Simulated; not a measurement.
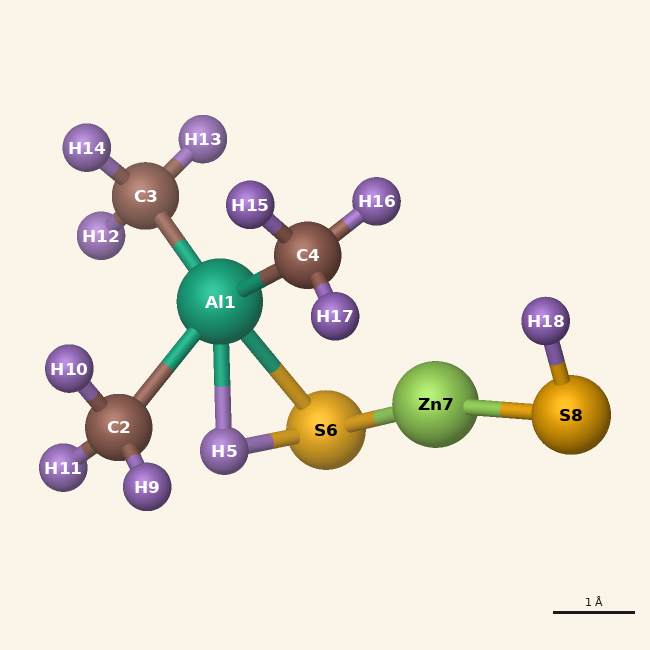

Source: calculation with the program.

The atoms are numbered. Geometry: start.

Describe the coordination of atom 6.

S6 has 3 neighbours (Al1 at 2.38, H5 at 1.60, Zn7 at 2.22 Å); the arrangement is trigonal pyramidal.

How are the neighbours of atom 4 arranged?

C4 has 4 neighbours (Al1 at 2.00, H15 at 1.11, H16 at 1.10, H17 at 1.11 Å); the arrangement is tetrahedral.

What is the geometry at S8?

S8 has 2 neighbours (Zn7 at 2.18, H18 at 1.35 Å); the arrangement is bent.

How are the neighbours of atom 3 arranged?

C3 has 4 neighbours (Al1 at 1.95, H12 at 1.10, H13 at 1.10, H14 at 1.10 Å); the arrangement is tetrahedral.

What is the dihedral angle C4–Al1–H5–S6?

91° in size, that is about perpendicular.

Time and hardware: the PBE0-D4/def2-SVP run behind this (18 atoms in its input) took 2.7 min (wall time) on one NVIDIA H100 GPU, with 4 threads of AMD EPYC 7R13. The host and GPU were shared, and the program was a development build.
